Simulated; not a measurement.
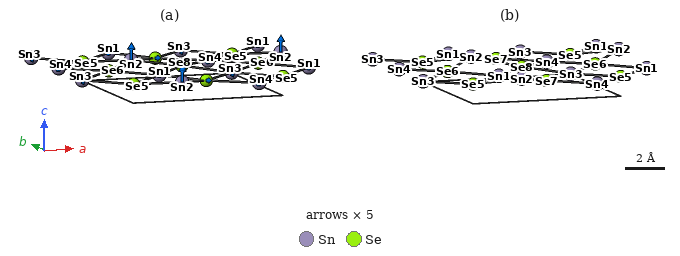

The structure of a free-standing layer of SnSe (a generated structure, set up in P1) (coarse preliminary run) before (left) and after (right) a relaxation, at one scale. The blue arrows give the displacements (the part carried along by the change of the cell is left out), 5 times their true length.

The picture is a ball-and-stick view of the cell of the calculation, outlined in the plane, without the vacuum, seen slightly off an axis.

Computed with DFT PBE, scalar-relativistic, plane waves, PAW.

Input file:
```yaml
crystal:
  lattice:
    - [8.3268463675, 0.0337949135, 0.0]
    - [0.0337949135, 8.3657971546, 0.0]
    - [0.0, 0.0, 23.8]
  atoms:
    - { symbol: Sn, position: [0.2628019396, 0.2574279975, 0.2932715936] }
    - { symbol: Sn, position: [0.2433195362, 0.7524547341, 0.3026324159] }
    - { symbol: Sn, position: [0.7472847859, 0.2593326548, 0.2903923795] }
    - { symbol: Sn, position: [0.7575146171, 0.7508311355, 0.2925599388] }
    - { symbol: Se, position: [-0.0026639364, -0.0146701486, 0.2908044372] }
    - { symbol: Se, position: [0.0030645934, 0.4866533062, 0.295550544] }
    - { symbol: Se, position: [0.4902104194, 0.0029295866, 0.2898197664] }
    - { symbol: Se, position: [0.4984680448, 0.5050407338, 0.2979101014] }
  periodic: [true, true, false]
basis:
  ecutwfc: 420
kpoints:
  mp_grid: { grid: [4, 4, 1] }
hamiltonian:
  xc: pbe
scf:
  occupations: { method: gaussian, width: 0.2 }
  lower_state_search: "off"
output:
  forces: true
  stress: true
  eigenvalues: true
relax:
  adjacent_minimum: "off"
  f_tol: 0.025
  max_steps: 60
  cell: { stress_2d_tol: 0.08 }
```

Launched with:
```bash
dft run input.yaml --threads 1 --pin off --max-ram 2048MiB --backend cpu --events-out ev --progress --plain --runs-dir out
```

What changed between the two?

Answer. The run was cut off at its time limit before the relaxation converged, so the last structure is only a point on the way. The largest move relative to the cell and the layer's centre is that of Sn2, 0.19 Å at 21° to the normal (+c side). Largest moves by element: Sn 0.19 Å, Se 0.11 Å. In the plane the drawn cell goes a 8.327 → 8.221 Å (−1.3 %), b 8.366 → 8.244 Å (−1.5 %). Among the contacts that change: Sn4–Se7 3.055 → 2.913 Å, Sn1–Se5 3.186 → 3.090 Å, Sn4–Se6 3.000 → 2.903 Å, Sn3–Se5 3.084 → 2.994 Å. Bond angles that change, for instance: Se5–Sn2–Se8 172.1° → 163.8°, Se6–Sn2–Se7 170.6° → 162.9°, Sn2–Se8–Sn4 92.2° → 87.9°. Over 1 geometry step the energy falls by 0.204 eV per cell of the calculation. The largest force component goes from 0.48 to 0.33 eV/Å.

Run time: the PBE cell relaxation behind this (8 atoms in its input) was stopped at its time limit after 6.4 min of wall time on one thread of Arm Neoverse V1, with a peak memory of 1.7 GiB. The host was shared with other jobs. The program was a development build.
